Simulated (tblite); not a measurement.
## C$_{4}$H$_{6}$S (charge +1): geometry relaxation

System: C$_{4}$H$_{6}$S, charge +1, multiplicity 2, SMILES [CH]1C=[S+]CC1.
Method: GFN2-xTB geometry optimisation, gas phase (tblite 0.8.0).

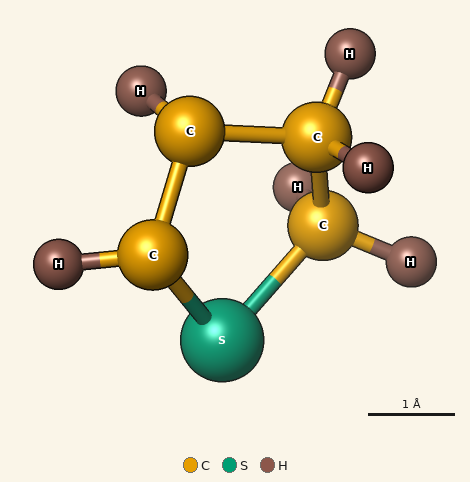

Figure 1. The structure as given in the input (ball-and-stick view, seen at a tilt).

The input
```
{"job": {"kind": "relax", "xc": "GFN2-xTB", "basis": "xTB"}, "charge": 1, "multiplicity": 2}
C      0.567100    -0.844500    -0.285700
C     -0.858600    -0.540900     0.226400
C     -1.153100     0.876600    -0.147200
S      0.386600     1.843900     0.009600
C      1.423700     0.321000     0.177300
H      0.515800    -0.885600    -1.391000
H     -1.599000    -1.248100    -0.152400
H     -0.840300    -0.629000     1.353800
H     -1.501000     0.933400    -1.198000
H     -1.953700     1.336100     0.490300
H      2.316400     0.442400    -0.466000
```

The first line tells a small driver script what to run in tblite; the rest is the geometry in Å.

Hardware: 1 CPU thread, shared host.

Launched with:
```bash
OMP_NUM_THREADS=1 python <driver script> task.json out
```

Log
```
step      E/eV     max force
  0    -388.15871    5.171
  1    -389.01540    3.387
  2    -389.53724    3.393
  3    -389.76101    1.782
  4    -390.06760    1.784
  5    -390.29233    1.981
  6    -390.39188    1.034
  7    -390.57044    1.033
  8    -390.63220    1.140
  9    -390.73081    0.850
 10    -390.79736    0.743
 11    -390.85854    0.889
 12    -390.91796    0.785
 13    -390.96359    0.480
 14    -390.99094    0.526
 15    -391.00774    0.545
 16    -391.02954    0.518
 17    -391.05633    0.485
 18    -391.08716    0.503
 19    -391.11465    0.456
 20    -391.13840    0.550
 21    -391.15859    0.423
 22    -391.17752    0.401
 23    -391.19212    0.363
 24    -391.20416    0.432
 25    -391.21362    0.290
 26    -391.22233    0.311
 27    -391.22930    0.283
 28    -391.23625    0.260
 29    -391.24197    0.236
 30    -391.24727    0.224
 31    -391.25225    0.239
 32    -391.25655    0.200
 33    -391.25901    0.124
 34    -391.26211    0.147
 35    -391.26533    0.225
 36    -391.26917    0.238
 37    -391.27165    0.181
 38    -391.27366    0.098
 39    -391.27494    0.118
 40    -391.27571    0.084
 41    -391.27601    0.050
 42    -391.27617    0.040
 43    -391.27630    0.040
 44    -391.27643    0.039
 45    -391.27649    0.016
 46    -391.27651    0.009
```

Trajectory as extended XYZ (Å, eV, eV/Å), 10 of the 47 frames kept, from step=0 to step=46
```
11
Properties=species:S:1:pos:R:3:forces:R:3 step=0 energy=-388.15871
C     0.5671   -0.8445   -0.2857   -0.7240   4.8980   0.6940
C    -0.8586   -0.5409    0.2264    1.1260  -1.5050   1.3570
C    -1.1531    0.8766   -0.1472   -1.1370   0.8600  -0.0130
S     0.3866    1.8439    0.0096    1.5800  -2.5150   1.1170
C     1.4237    0.3210    0.1773   -2.8250  -0.2300  -4.3250
H     0.5158   -0.8856   -1.3910    1.0240  -1.3950   0.7830
H    -1.5990   -1.2481   -0.1524    0.0950   0.1210  -0.0200
H    -0.8403   -0.6290    1.3538   -0.1120  -0.0460  -0.9400
H    -1.5010    0.9334   -1.1980    0.2720   0.1530   0.3610
H    -1.9537    1.3361    0.4903    0.6580  -0.3100  -0.4790
H     2.3164    0.4424   -0.4660    0.0430  -0.0310   1.4640
11
Properties=species:S:1:pos:R:3:forces:R:3 step=5 energy=-390.29233
C     0.4185   -0.6295   -0.4158    1.8750   0.2440  -0.5910
C    -0.8918   -0.5349    0.2543    0.6860  -0.2820  -0.2480
C    -1.1819    0.8931   -0.1029   -0.2570   1.0850   0.1820
S     0.4120    1.8306    0.2022   -0.3260  -0.2470  -0.1320
C     1.2942    0.4466   -0.2472   -0.3440  -0.4780   0.5000
H     0.6683   -1.2162   -1.2965   -0.1520  -0.8570   0.6490
H    -1.5735   -1.2674   -0.1558   -0.3690  -0.0140  -0.0170
H    -0.8426   -0.6621    1.3563    0.1370  -0.0370  -0.5320
H    -1.4551    0.9612   -1.1643    0.1990   0.2360   0.2130
H    -1.9452    1.3555    0.4956   -0.4010   0.2520   0.2570
H     2.4009    0.4285   -0.3089   -1.0460   0.0980  -0.2820
11
Properties=species:S:1:pos:R:3:forces:R:3 step=10 energy=-390.79736
C     0.4917   -0.6606   -0.4826   -0.1140   0.3540   0.3010
C    -0.8319   -0.5178    0.1443   -0.7030   0.2220   0.0940
C    -1.2052    0.9578   -0.0410    0.0280  -0.0790  -0.1430
S     0.3615    1.8279    0.2405    0.0620   0.1790   0.1070
C     1.2434    0.4572   -0.2493    0.0910  -0.6020  -0.4030
H     0.7330   -1.4992   -1.1238    0.3300   0.0060   0.4940
H    -1.5856   -1.2196   -0.1735   -0.3130  -0.1360  -0.5210
H    -0.7717   -0.6870    1.2204    0.2760  -0.1850   0.3050
H    -1.4217    1.0597   -1.1085   -0.2230   0.3400   0.0220
H    -2.0161    1.4014    0.5493    0.2820  -0.3620  -0.0350
H     2.3064    0.4856   -0.3586    0.2840   0.2630  -0.2200
11
Properties=species:S:1:pos:R:3:forces:R:3 step=15 energy=-391.00774
C     0.4780   -0.6755   -0.4604    0.0290  -0.1010   0.0520
C    -0.8853   -0.5111    0.0997    0.1780   0.0140  -0.1460
C    -1.2051    0.9789   -0.0357   -0.0610  -0.3210   0.0420
S     0.3727    1.8082    0.2548    0.0350   0.1710  -0.1230
C     1.2407    0.4310   -0.3026    0.0450   0.2540   0.0080
H     0.8281   -1.6112   -0.8725    0.0420   0.0690   0.1310
H    -1.6519   -1.1901   -0.2920    0.2040   0.2340   0.0390
H    -0.7016   -0.7445    1.1660   -0.5290  -0.1110  -0.0710
H    -1.4609    1.2014   -1.0786   -0.0950  -0.0060   0.0480
H    -2.0076    1.3551    0.5937    0.1110  -0.0150   0.1620
H     2.2967    0.5633   -0.4552    0.0410  -0.1900  -0.1430
11
Properties=species:S:1:pos:R:3:forces:R:3 step=20 energy=-391.13840
C     0.5213   -0.6685   -0.3902   -0.0260  -0.0270   0.0790
C    -0.8714   -0.5106    0.0665   -0.0530  -0.0250   0.1280
C    -1.2011    0.9595   -0.0284    0.1710   0.4930   0.1730
S     0.3766    1.8515    0.1720    0.0430  -0.0810  -0.2400
C     1.2636    0.4650   -0.3339   -0.1120  -0.1260  -0.0840
H     0.9212   -1.6295   -0.6647    0.0450  -0.0490  -0.0310
H    -1.6364   -1.1181   -0.4077    0.1160  -0.2240  -0.3720
H    -0.8995   -0.8370    1.1221    0.0180   0.0410  -0.0460
H    -1.5455    1.2680   -1.0263   -0.0590  -0.2270   0.1210
H    -1.9354    1.2928    0.6968   -0.0410   0.1290   0.1200
H     2.3104    0.5324   -0.5890   -0.1020   0.0960   0.1530
11
Properties=species:S:1:pos:R:3:forces:R:3 step=26 energy=-391.22233
C     0.5377   -0.6842   -0.3133    0.0000   0.1030  -0.0150
C    -0.8763   -0.5098    0.0561   -0.0370   0.1050   0.0120
C    -1.1859    0.9840    0.0245   -0.0480   0.0100  -0.0840
S     0.3979    1.8839    0.0229   -0.3030  -0.0680  -0.0200
C     1.2551    0.4609   -0.3760    0.0910  -0.0750   0.0500
H     0.9771   -1.6480   -0.5142   -0.0920  -0.0460   0.0190
H    -1.5362   -1.0897   -0.5986    0.0180   0.0320   0.0200
H    -1.0573   -0.8992    1.0663    0.0700  -0.1290   0.0000
H    -1.6412    1.2519   -0.9356   -0.1080   0.0390   0.0610
H    -1.8614    1.3212    0.8172    0.2580   0.0180  -0.0870
H     2.2943    0.5344   -0.6323    0.1520   0.0100   0.0430
11
Properties=species:S:1:pos:R:3:forces:R:3 step=31 energy=-391.25225
C     0.5533   -0.6808   -0.2588    0.0120  -0.0410  -0.0300
C    -0.8791   -0.5065    0.0423    0.0170  -0.0630  -0.0460
C    -1.1919    0.9857    0.0269   -0.0670  -0.0640  -0.0420
S     0.3646    1.8867   -0.0999    0.2080   0.0860  -0.0800
C     1.2726    0.4575   -0.3761   -0.0520   0.0390  -0.0440
H     0.9761   -1.6654   -0.3941   -0.0090   0.0420   0.0270
H    -1.4649   -1.0503   -0.7127   -0.0340   0.0170   0.1410
H    -1.1343   -0.9763    1.0065    0.0510   0.0820  -0.1630
H    -1.7618    1.2629   -0.8662   -0.0820   0.0030   0.0710
H    -1.7446    1.3509    0.8930    0.0020  -0.0700   0.0190
H     2.3137    0.5411   -0.6438   -0.0470  -0.0310   0.1470
11
Properties=species:S:1:pos:R:3:forces:R:3 step=36 energy=-391.26917
C     0.5590   -0.6787   -0.2501   -0.0600  -0.0030  -0.0630
C    -0.8763   -0.5029    0.0137   -0.0330  -0.0130  -0.0410
C    -1.1945    0.9851    0.0154    0.0810   0.1290   0.0190
S     0.3689    1.8993   -0.1826   -0.1790  -0.1360  -0.0790
C     1.2723    0.4601   -0.3912    0.0660   0.0230   0.0900
H     0.9773   -1.6684   -0.3296    0.0870  -0.0050  -0.0180
H    -1.4622   -1.0404   -0.7409   -0.0170  -0.0100  -0.0390
H    -1.1440   -0.9953    0.9566   -0.0010   0.0700   0.0550
H    -1.8485    1.2753   -0.8116    0.0390   0.0010  -0.0040
H    -1.6755    1.3365    0.9285    0.0100  -0.0340   0.0630
H     2.3272    0.5347   -0.5910    0.0070  -0.0220   0.0160
11
Properties=species:S:1:pos:R:3:forces:R:3 step=41 energy=-391.27601
C     0.5590   -0.6789   -0.2467    0.0190  -0.0080   0.0280
C    -0.8808   -0.5021   -0.0047    0.0000  -0.0170   0.0070
C    -1.1949    0.9888    0.0140   -0.0210  -0.0220  -0.0130
S     0.3522    1.8945   -0.2525   -0.0040   0.0130   0.0150
C     1.2763    0.4591   -0.3810   -0.0330  -0.0210  -0.0230
H     0.9937   -1.6646   -0.2987    0.0150   0.0040  -0.0150
H    -1.4580   -1.0332   -0.7721    0.0010   0.0140   0.0050
H    -1.1596   -0.9913    0.9370   -0.0100   0.0100   0.0040
H    -1.8910    1.2811   -0.7761    0.0120   0.0190   0.0130
H    -1.6284    1.3248    0.9598    0.0380  -0.0040  -0.0320
H     2.3353    0.5274   -0.5618   -0.0170   0.0120   0.0120
11
Properties=species:S:1:pos:R:3:forces:R:3 step=46 energy=-391.27651
C     0.5599   -0.6808   -0.2410   -0.0020  -0.0020  -0.0040
C    -0.8812   -0.5039   -0.0053   -0.0020   0.0000  -0.0020
C    -1.1949    0.9871    0.0123    0.0030  -0.0020   0.0000
S     0.3498    1.8941   -0.2601    0.0040  -0.0020  -0.0010
C     1.2732    0.4582   -0.3837    0.0040   0.0060   0.0060
H     1.0001   -1.6642   -0.2935   -0.0050   0.0020   0.0020
H    -1.4548   -1.0300   -0.7783   -0.0010  -0.0090   0.0020
H    -1.1682   -0.9919    0.9344   -0.0050  -0.0010  -0.0020
H    -1.8966    1.2846   -0.7704    0.0030  -0.0010   0.0060
H    -1.6161    1.3236    0.9623    0.0030   0.0020  -0.0030
H     2.3326    0.5286   -0.5595   -0.0010   0.0060  -0.0020
```

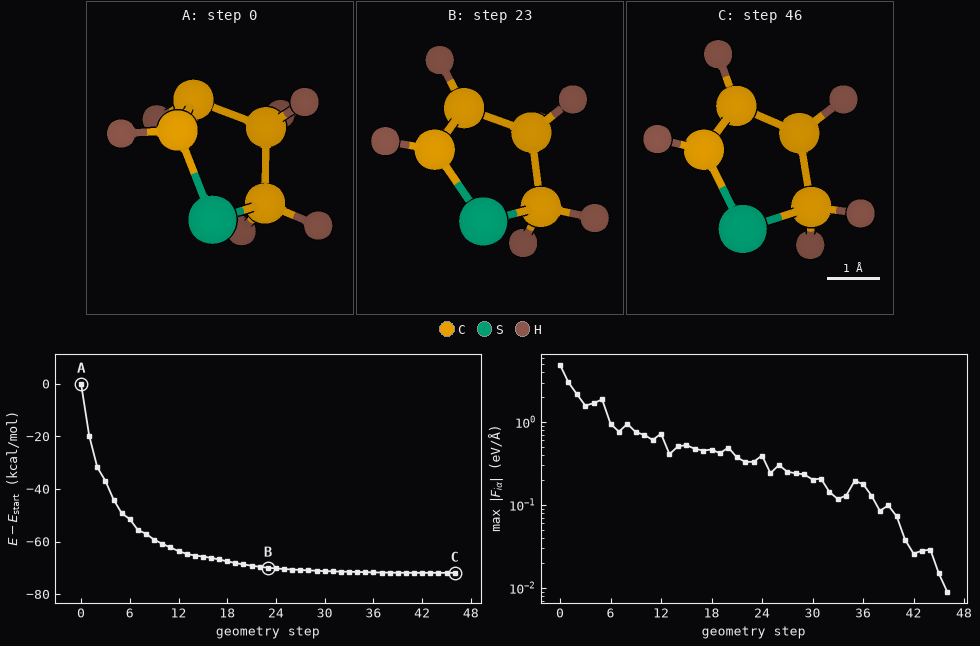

Figure 2. Frames of the relaxation (ball-and-stick view, seen at a tilt) above the curves, on which the letters mark them (steps are counted from 0).

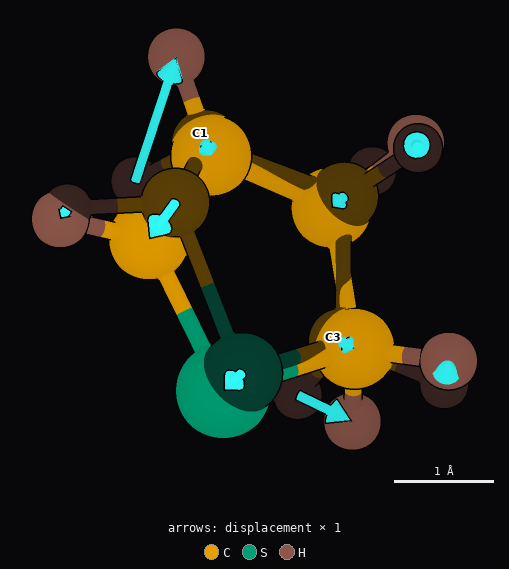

Figure 3. Start (faint) and end (solid) with the displacements as teal arrows, at true length (ball-and-stick view, seen at a tilt). The two geometries are laid on each other by the best rigid fit. The atom that moves furthest after the best rigid fit is H6 (1.49 Å). By element the largest moves are H 1.49 Å, C 0.60 Å, S 0.34 Å. Distances before and after: C1–C5 1.519 → 1.351 Å, S4–C5 1.850 → 1.712 Å, C1–C2 1.545 → 1.471 Å, C2–H8 1.131 → 1.097 Å. Among the angles that change: C1–C5–H11 111.2° → 126.3°, C2–C1–H6 107.2° → 121.1°, C5–C1–H6 111.0° → 123.2°. After 46 geometry steps the energy has fallen by 71.9 kcal/mol. The largest force component goes from 4.9 to 0.009 eV/Å. (Atoms are counted from 1 in the order of the input.)

Key numbers

- outcome: converged
- total energy: −391.2765 eV
- peak memory: 0.54 GiB

The GFN2-xTB geometry optimisation behind this (11 atoms in its input) took 0.14 s of wall time on one thread of Arm Neoverse V2. The machine was shared with other jobs.
